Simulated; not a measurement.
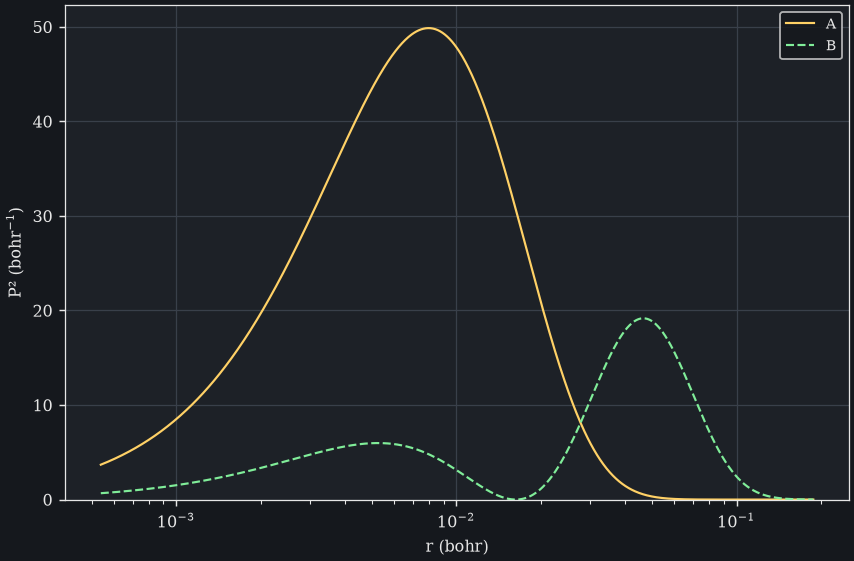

Np⁸⁹⁺ (Z = 93, 4 electrons); electrons: [He] 2s2. The calculation used the in-house radial solver at this level: Dirac Kohn-Sham, PBE, spin-unpolarised, spherical densities, finite nucleus.

The plot shows the radial probability densities P² (large components) of 1s and 2s.

### Which curve belongs to which orbital?

A is 1s; B is 2s. 1s: outer maximum at 0.00796 bohr, ⟨r⟩ = 0.0134 bohr, 0 nodes, eigenvalue −131.5 keV; 2s: outer maximum at 0.0467 bohr, ⟨r⟩ = 0.0536 bohr, 1 node, eigenvalue −33.18 keV.

Cost: the run behind this took 0.04 s on one thread (processor not recorded).
